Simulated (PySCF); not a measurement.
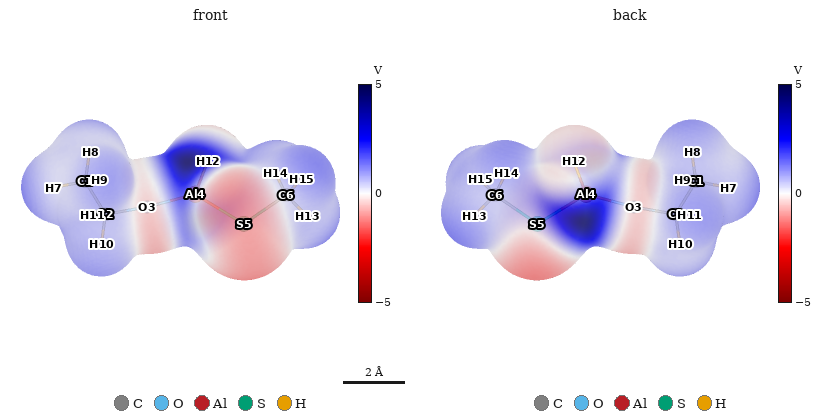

Figure. C3H9AlOS (SMILES CC[O][AlH][S]C). The electrostatic potential painted on the density surface at 0.004 e/bohr³, seen from the front and from behind; red is negative and blue positive.

Geometry: GFN2-xTB.

All numbers below come from PySCF, PBE0/def2-SVPD, SCF density, gas phase.

Input

```
{"job": {"kind": "uv", "xc": "PBE0", "basis": "def2-SVPD", "nstates": 6, "ntriplets": 2}, "charge": 0, "multiplicity": 1}
C     -2.781502    -0.320720     1.023488
C     -2.212727     0.620227    -0.028902
O     -0.820031     0.496208    -0.113595
Al     0.806977     0.311142    -0.080295
S      1.905755    -0.833701    -1.605919
C      3.584629    -0.569301    -0.921082
H     -3.861559    -0.211681     1.076914
H     -2.349763    -0.092329     1.995376
H     -2.538208    -1.349511     0.767419
H     -2.643715     0.390120    -1.009460
H     -2.454982     1.658516     0.226085
H      1.626870     0.959244     1.031188
H      4.184947    -0.070302    -1.675314
H      3.535165     0.042389    -0.017173
H      4.013728    -1.539277    -0.690642
```

Command:

```sh
OMP_NUM_THREADS=1 python probes_run.py task.json out
```

### Which sites attract a positive test charge, and which a negative one?

A positive charge is drawn to the negative regions and a negative charge to the positive ones. The most negative region (about −1.1 V) lies over S5, the most positive (about +4.2 V) over Al4.

### What dipole moment does the calculation give?

Its dipole moment is 1.27 D.

Timing: the TDDFT PBE0/def2-SVPD run behind this (15 atoms in its input) needed 79 s of wall time on one thread of Intel Xeon at 2.5 GHz, with a peak memory of 0.84 GiB. The host was shared with other jobs, which can slow a run.
